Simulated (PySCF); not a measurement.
# C2H6BFN2: the cost of one run

Computed with PySCF 2.14.0, with density-fitted response routines of our own, on a single molecule in the gas phase. Atoms are numbered from 0 throughout.

### 1 The molecule as given

12 atoms, charge 0, multiplicity 1; geometry from: GFN2-xTB. The atoms were then displaced at random by about 0.01 Å, so the start is not that level's minimum.

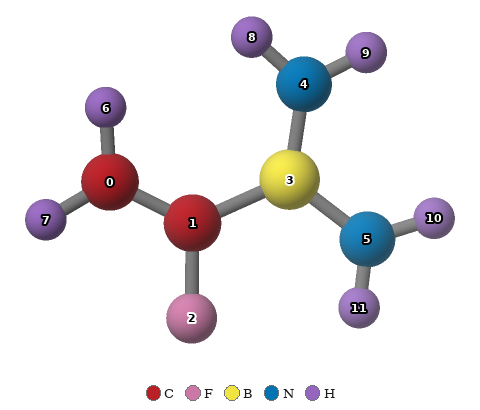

As it starts; carbon red, fluorine pink, boron yellow, nitrogen blue, hydrogen purple, atoms numbered; sticks join atoms by distance.

### 2 Relaxing the molecule at PBE0-D3(BJ)/def2-SVP

What the job is given:

```
{"job": {"xc": "PBE0", "basis": "def2-SVP", "d3": "d3bj", "grid": 1, "shake": 0.01, "kind": "geom"}, "charge": 0, "multiplicity": 1}
C      1.908220     0.656740    -0.385670
C      0.778370     0.018160    -0.713010
F      0.754870    -0.575080    -1.955440
B     -0.505550    -0.184870     0.120280
N     -0.671280     0.366840     1.391690
N     -1.570890    -0.939230    -0.450990
H      1.983670     1.175040     0.558970
H      2.745830     0.753150    -1.063430
H      0.043690     0.925630     1.863600
H     -1.493940     0.260060     1.976540
H     -2.455720    -1.136330     0.005220
H     -1.477590    -1.348370    -1.356780
```

Launch:

```sh
OMP_NUM_THREADS=1 python probes_run.py task.json out
```

One launch serves the whole session: the jobs run in the order shown.

Q: Estimate the wall time and peak memory of this first job on 1 thread of Arm Neoverse V1, shared host.

About 25 s, with a peak of 0.47 GiB.
